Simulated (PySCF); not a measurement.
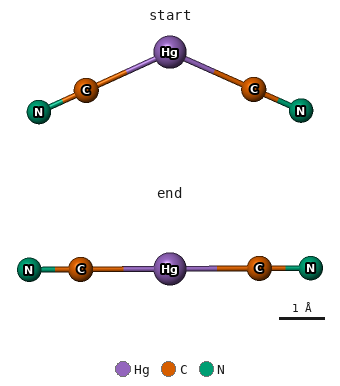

The structure of HgC2N2 before (top) and after (bottom) a relaxation, at one scale.

Style: ball-and-stick. Shown face on.

Level of theory: PySCF 2.14.0, RKS PBE0, Hg def2-SVP with ECP60, C def2-SVP, N def2-SVP; non-relativistic Hamiltonian with scalar-relativistic core potentials; density fitting.

Input file:
```
mol = gto.M(atom='''
Hg     0.00000     0.00000    -0.22593
C      1.89030    -0.00000     0.62007
N      2.95830    -0.00000     1.09797
C     -1.89030     0.00000     0.62007
N     -2.95830     0.00000     1.09797''',
    basis={'Hg': 'def2-SVP', 'C': 'def2-SVP', 'N': 'def2-SVP'},
    ecp={'Hg': 'def2-SVP'},
    charge=0, spin=0)
mf = dft.RKS(mol, xc='PBE0')
mf.grids.atom_grid = (50, 194)  # f atoms: at least (60, 302), unpruned
mf = mf.density_fit()  # Hg def2-universal-JKFIT, C def2-universal-JKFIT, N def2-universal-JKFIT
mf.conv_tol = 1e-08; mf.max_cycle = 55
mf.kernel(dm0)
# quasi-Newton relaxation in Cartesian coordinates to a largest gradient under 0.00045 Eh/bohr, steps kept in the point group
```

Launched with:
```bash
OMP_NUM_THREADS=2 python run.py
```

Describe what moved and what it gained.

The energy falls by 24.8 kcal/mol in 13 geometry steps. The largest force component goes from 2.2 to 0.018 eV/Å. The largest move after the best rigid fit is that of Hg1, 0.87 Å. Largest moves by element: Hg 0.87 Å, N 0.50 Å, C 0.13 Å. Among the contacts that change: Hg1–C2 2.071 → 2.017 Å, C2–N3 1.170 → 1.160 Å. Bond angles that change, for instance: C2–Hg1–C4 131.8° → 180.0°.

The PySCF run behind this (5 atoms in its input) took 26 s of wall time on 2 threads of Arm Neoverse V1. The host was shared with other jobs.
